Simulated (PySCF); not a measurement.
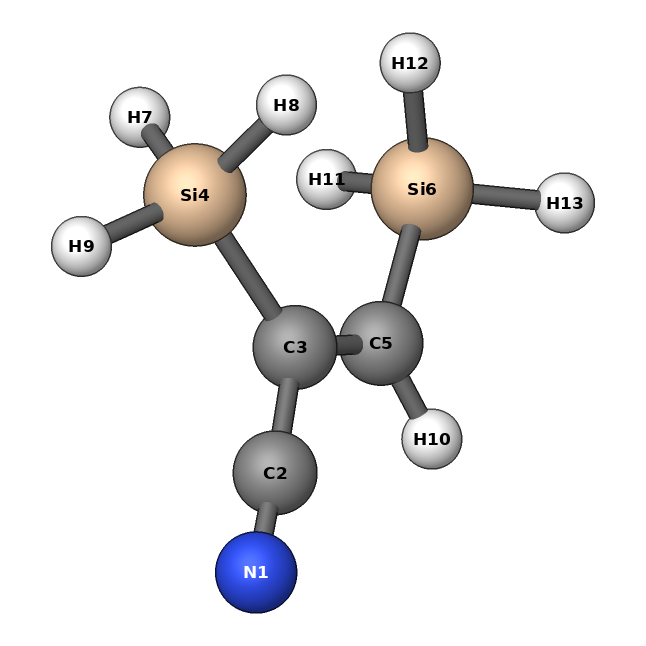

The computed structure is the end point of a PBE0-D3(BJ)/def2-SVP optimisation. No frequency run is at hand to confirm it as a minimum. Method: GIAO ωB97X-D/pcSseg-1 NMR shielding, non-relativistic, gas phase (PySCF 2.14.0). Principal shieldings σ11 ≤ σ22 ≤ σ33, span Ω = σ33 − σ11, skew κ = 3(σiso − σ22)/Ω.

Which Si atom has the most anisotropic shielding?

Answer. Si4, with a span of 55 ppm.

Give the shielding tensors of the Si atoms.

| atom | σ11 | σ22 | σ33 | σiso | Ω | κ |
| --- | --- | --- | --- | --- | --- | --- |
| Si4 | 393.6 | 416.4 | 448.7 | 419.6 | 55.2 | 0.17 |
| Si6 | 409.2 | 420.3 | 456.0 | 428.5 | 46.8 | 0.53 |

Shieldings and span in ppm.

Run time: the wB97X-D/pcSseg-1 NMR shielding run behind this (13 atoms in its input) took 18 s (wall time) on one thread of Arm Neoverse V2, with a peak memory of 0.83 GiB. The host was shared with other jobs, which can slow a run.
